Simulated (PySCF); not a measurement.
Input file:

```
{"job": {"kind": "nmr", "xc": "PBE0", "basis": "pcSseg-1"}, "charge": 0, "multiplicity": 1}
C     -1.847024     0.816697     0.213932
Si    -0.569366    -0.073149    -0.870188
Cl    -1.305944    -1.950529    -1.388197
O      0.813287    -0.203772    -0.336903
Si     2.231286    -0.401508     0.593826
H     -3.221149    -0.087875     0.854878
H     -2.356082     2.043186    -1.112925
H     -1.050863     1.440799     1.310628
H     -0.758020     0.886752    -2.045201
H      2.097381    -1.881354     0.683846
H      2.081401     0.181785     2.012819
H      3.280041     0.083162    -0.444701
```

Run with:

```sh
OMP_NUM_THREADS=1 python probes_run.py task.json out
```

Geometry: GFN2-xTB, normal-mode sample at 1000 K; at this geometry the atoms fall into four loosely joined parts.

Level of theory: PBE0/pcSseg-1, SCF density, gas phase, non-relativistic (PySCF 2.14.0).

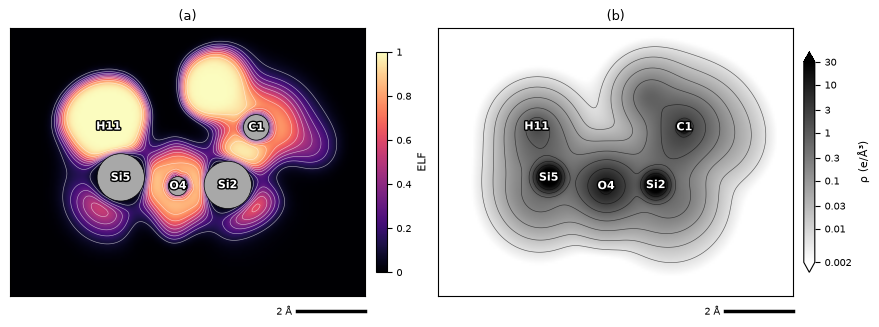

CH$_{7}$ClOSi$_{2}$. (a) electron localisation function; (b) total electron density on the plane of atoms O4, Si5 and H11. Grey discs cover the atomic cores in the ELF map.

Q: What does the map show?

A: Atoms in the plane: C, Si, O and H. Si–O (1.49 Å): the density is about 1.5 e/Å³ at the midpoint; the ELF peaks at about 0.85 between the atoms; a polar covalent bond. C–Si (1.90 Å): ρ at the midpoint is about 0.93 e/Å³; the ELF peaks at about 0.95 between the atoms: a shared electron pair. Si–O (1.71 Å): the density is about 0.93 e/Å³ at the midpoint; the ELF peaks at about 0.85 between the atoms; a polar covalent bond. The ELF also peaks beside O4, away from the bonds: lone-pair regions.

The PBE0/pcSseg-1 NMR shielding run behind this (12 atoms in its input) took 25 s of wall time on one thread of Arm Neoverse V1, with a peak memory of 0.7 GiB. The host was shared with other jobs.
